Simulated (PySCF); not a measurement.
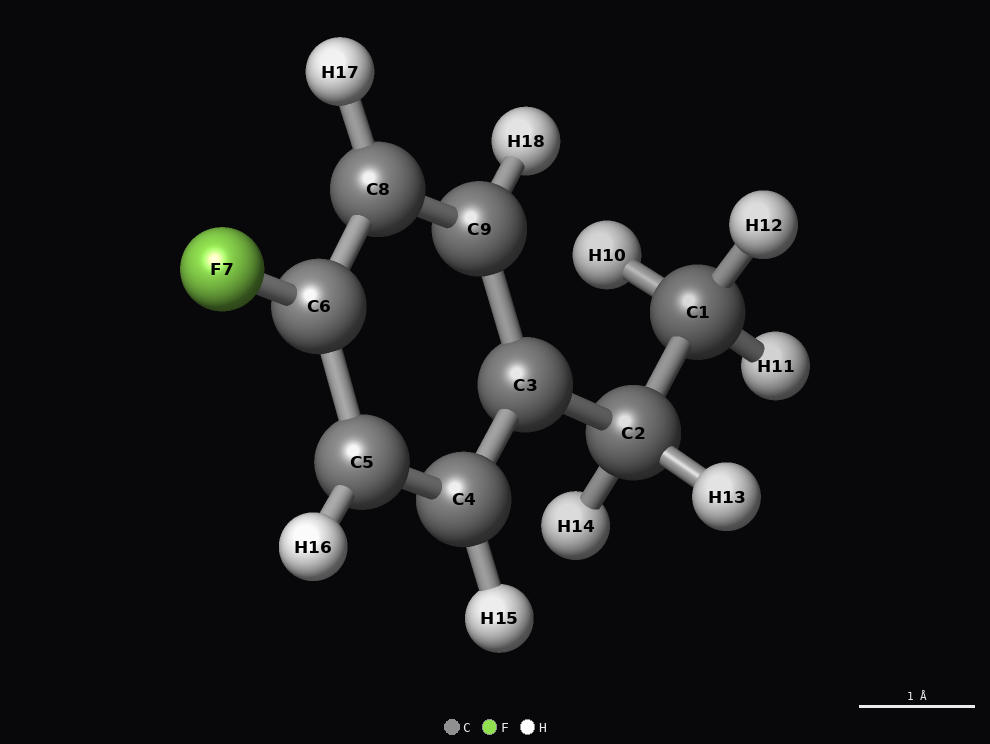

Numbered structure. The species has charge +1 and is a spin doublet. The computed structure is the end point of a PBE0-D3(BJ)/def2-SVP optimisation. No frequency run is at hand to confirm it as a minimum.

List the bonds and their lengths. Leave out bonds to hydrogen.

```
 bond  length (Å)
C1–C2       1.514
C2–C3       1.477
C3–C4       1.440
C3–C9       1.430
C4–C5       1.367
C5–C6       1.417
C6–F7       1.290
C6–C8       1.421
C8–C9       1.370
```

Run time: the PBE0-D3(BJ)/def2-SVP geometry optimisation behind this (18 atoms in its input) took 3 min of wall time on one thread (processor not recorded).
